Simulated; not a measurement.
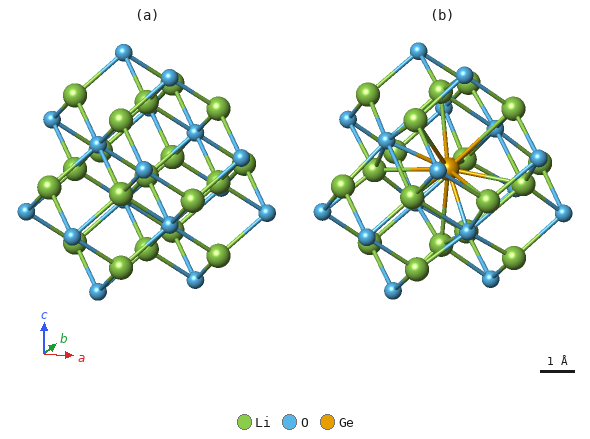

Left: perfect Li₂O. Right: the same region with one point defect, after relaxing the atoms in a supercell of 96 sites. Style: ball-and-stick. Shown: the atoms within 3.8 Å of one point, slightly off an axis.

These are results of DFT, PBEsol, PAW, plane waves, not measurements. (plane-wave cutoff 420 eV; k-point mesh 1 × 1 × 1; mesh shifted by (0.25, 0.25, 0.25); collinear spin) Fermi-Dirac smearing of 0.01 eV. The axes drawn are those of the host's conventional cell.

Question: What kind of defect was made?

Answer: A lithium atom is replaced by germanium.

The charge state of the cell is 0.

Question: What does the relaxation do around it?

Answer: In the host the Li atom has 4 O at 1.98 Å, 6 Li at 2.29 Å; the Ge atom ends with 3 O at 2.10 to 2.11 Å, 3 Li at 2.33 to 2.34 Å. Of the host's atoms, a lithium atom moves furthest from its site, by 0.34 Å. The Ge atom itself moves 0.58 Å from where it was put. The cell's net moment is 1.00 μB.

Run time: the PBEsol relaxation behind this (96 atoms in its input) took 8.7 s on one NVIDIA GB200 GPU, with 8 threads of Arm Neoverse V2. The machine was shared, and the program was a development build.
